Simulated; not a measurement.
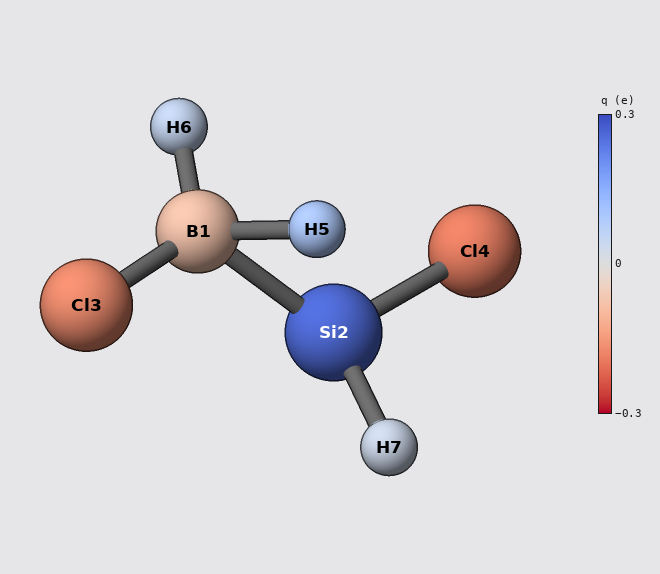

Atoms are coloured by their Mulliken charges. The geometry was computed by an optimisation with PBE0-D4/def2-TZVP. No frequency run is at hand to confirm it as a minimum. Method: RKS PBE0-D4/def2-TZVP.

Give the Mulliken charges atom by atom.

| atom | value (e) |
| --- | --- |
| B1 | −0.07 |
| Si2 | 0.25 |
| Cl3 | −0.17 |
| Cl4 | −0.18 |
| H5 | 0.09 |
| H6 | 0.05 |
| H7 | 0.03 |

Mulliken values depend strongly on the basis set and can even reverse the polarity of a bond.

Run time: the PBE0-D4/def2-TZVP run behind this (7 atoms in its input) took 31 s of wall time on 2 threads of Intel Xeon Platinum 8488C. The host was shared with other jobs. The program was a development build.
